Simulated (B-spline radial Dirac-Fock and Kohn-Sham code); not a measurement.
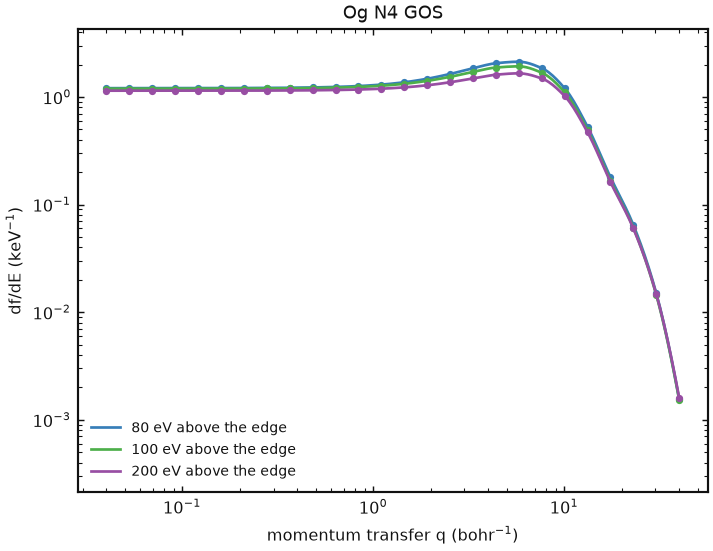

The generalised oscillator strength of one subshell against momentum transfer, at the energies in the key. Species: neutral Og, N4 (4d3/2) edge at 2031.9 eV (a computed orbital energy). Computed with a B-spline radial atomic code: first Born approximation, a Dirac–Hartree–Slater potential with a Latter tail, continuum alone (no white lines).

What is the optical limit 200 eV above the edge?

1.14 keV⁻¹.
